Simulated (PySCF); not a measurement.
**doublet [PF3]− at 6 levels**

Aim: a comparison of 6 runs (U-revPBE/6-311+G**, U-wB97X/6-311+G**, UBLYP/6-311+G**, UCAM-B3LYP/6-311+G**, UM06-L/6-311+G**, UTPSS/6-311+G**) of doublet [PF3]−. 

Program for the calculation: PySCF 2.14.0.

2 further runs of the same task are left out: 2 that didn't finish. Runs told in other sessions of the task aren't counted.

### Step 1. The system as given

[PF3]−: 4 atoms, total charge -1, spin state doublet. SMILES of the parent species: `FP(F)F`. Geometry: relaxed at PBE0-D4/def2-TZVP. That shape belongs to the parent species and isn't relaxed for this state.

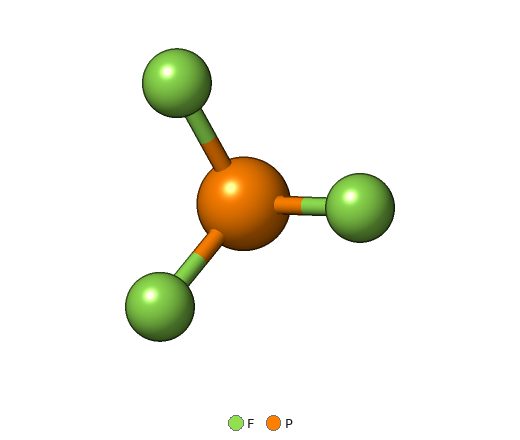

Viewed from a chosen angle; fluorine green, phosphorus orange.

### Step 2. A single-point energy at U-revPBE/6-311+G(d,p) (run 1)

Input file run.py:

```python
from pyscf import gto, dft

mol = gto.M(
    atom='''
F      1.576787    -1.253266     1.652565
P     -0.562194     0.594508     0.741340
F     -2.006700    -1.316194    -1.014594
F      0.992106     1.975142    -1.379500
''',
    charge=-1,
    spin=1,
    unit='bohr',
    max_memory=1860,
    verbose=3,
    basis='6-311+g**',
)

myscf = dft.UKS(mol, xc='revpbe')
myscf.grids.level = 5
myscf.conv_tol = 1e-10
myscf.kernel()
if not myscf.converged:
    myscf = myscf.newton().run(myscf.mo_coeff, myscf.mo_occ)

etot = myscf.e_tot
print('E(%s) = %.9f' % ('REVPBE', etot))
```

Run with:

```console
OMP_NUM_THREADS=1 python run.py
```

Log:

```text
WARN: HOMO -0.0437102883759092 >= LUMO -0.0437102883759016

converged SCF energy = -640.859726135581  <S^2> = 0.75057965  2S+1 = 2.0005796
E(REVPBE) = -640.859726136
```

Run time: 55 s. Hardware: 1 thread of Arm Neoverse V2, shared host; peak memory 0.49 GiB.

### Step 3. The energy at U-wB97X/6-311+G(d,p) (run 2)

Input file input.py:

```python
from pyscf import gto, dft

molecule = gto.Mole()
molecule.atom = '''
F      1.576787    -1.253266     1.652565
P     -0.562194     0.594508     0.741340
F     -2.006700    -1.316194    -1.014594
F      0.992106     1.975142    -1.379500
'''
molecule.basis = '6-311+g**'
molecule.spin = 1
molecule.unit = 'bohr'
molecule.charge = -1
molecule.verbose = 3
molecule.max_memory = 1860
molecule.build()

ks = dft.UKS(molecule)
ks.xc = 'wb97x'
ks.conv_tol = 1e-10
ks.grids.level = 5
ks.kernel()
if not ks.converged:
    ks = ks.newton().run(ks.mo_coeff, ks.mo_occ)

e_final = ks.e_tot
print('E = %.10f Eh' % e_final)
```

Run with:

```console
OMP_NUM_THREADS=1 python input.py
```

Log:

```text
WARN: HOMO 0.0103150003166144 >= LUMO 0.0103150003166041

SCF not converged.
SCF energy = -640.943771484177 after 50 cycles  <S^2> = 0.75291332  2S+1 = 2.0029112
converged SCF energy = -640.943771632746  <S^2> = 0.75291285  2S+1 = 2.0029107
E = -640.9437716327 Eh
```

Wall time 3.6 min (1 thread of Arm Neoverse V2, shared host); peak memory 0.67 GiB.

### Step 4. A single-point energy at UBLYP/6-311+G(d,p) (run 3)

Input file run.py:

```python
from pyscf import gto, dft

mol = gto.M(
    atom='F 0.834400 -0.663200 0.874500; P -0.297500 0.314600 0.392300; F -1.061900 -0.696500 -0.536900; F 0.525000 1.045200 -0.730000',
    charge=-1,
    spin=1,
    verbose=4,
    basis='6-311+g**',
    max_memory=1860,
)

myscf = dft.UKS(mol, xc='blyp')
myscf.conv_tol = 1e-10
myscf.grids.level = 5
myscf.kernel()
if not myscf.converged:
    myscf = myscf.newton().run(myscf.mo_coeff, myscf.mo_occ)

e_final = myscf.e_tot
print('E(%s) = %.9f' % ('BLYP', e_final))
```

Run with:

```console
OMP_NUM_THREADS=1 python run.py
```

Log:

```text
PySCF version 2.14.0

[... 53 lines left out ...]
[... the frontier-level lines of each cycle are left out ...]
[... 3 lines left out ...]
[... 94 lines left out ...]
converged SCF energy = -641.019314834333  <S^2> = 0.75044299  2S+1 = 2.0004429
E(BLYP) = -641.019314834
```

It took 43 s on 1 thread of Arm Neoverse V2, shared host; peak memory 0.49 GiB.

Runs 4 to 5 aren't shown in full; the table further down has their settings and results.

### Step 5. The energy at UTPSS/6-311+G(d,p) (run 6)

Input file calc.py:

```python
from pyscf import gto, dft

molecule = gto.M(
    atom='''
F    0.834400  -0.663200   0.874500
P   -0.297500   0.314600   0.392300
F   -1.061900  -0.696500  -0.536900
F    0.525000   1.045200  -0.730000
''',
    basis='6-311+g**',
    verbose=4,
    charge=-1,
    spin=1,
    max_memory=1860,
)

calc0 = dft.UKS(molecule, xc='tpss')
calc0.conv_tol = 1e-10
calc0.grids.level = 5
calc0.kernel()
if not calc0.converged:
    calc0 = calc0.newton().run(calc0.mo_coeff, calc0.mo_occ)

etot = calc0.e_tot
print('E(%s) = %.9f' % ('TPSS', etot))
```

Run with:

```console
OMP_NUM_THREADS=1 python calc.py
```

Log:

```text
PySCF version 2.14.0

[... 52 lines left out ...]
[... the frontier-level lines of each cycle are left out ...]
[... 3 lines left out ...]
[... 106 lines left out ...]
converged SCF energy = -641.066948395693  <S^2> = 0.75075054  2S+1 = 2.0007504
E(TPSS) = -641.066948396
```

Wall time 1.9 min (1 thread of Arm Neoverse V2, shared host); peak memory 0.55 GiB.

### Step 6. The series

```
run                 level  energy (Eh)  HOMO energy (eV)  LUMO energy (eV)   ⟨S²⟩  wall time
  1    U-revPBE/6-311+G**  -640.859726              2.78              3.12  0.751       55 s
  2     U-wB97X/6-311+G**  -640.943772              1.39              5.29  0.753    3.6 min
  3       UBLYP/6-311+G**  -641.019315              2.95              3.29  0.750       43 s
  4  UCAM-B3LYP/6-311+G**  -640.975585              1.84              4.48  0.752      4 min
  5      UM06-L/6-311+G**  -640.962739              3.06              3.70  0.752    2.2 min
  6       UTPSS/6-311+G**  -641.066948              2.85              3.09  0.751    1.9 min
```

### Step 7. Results

```
                                 quantity          value
                      run 6: total energy  -641.06695 Eh
run 6: HOMO energy (highest over α and β)        2.85 eV
 run 6: LUMO energy (lowest over α and β)        3.09 eV
                              run 6: ⟨S²⟩          0.751
```

**Reading.** Totals of different functionals can't be ranked against each other. In all runs the HOMO lies above zero, from self-interaction, a short basis or an electron that isn't bound. All runs together took 13 min, the longest 4 min.
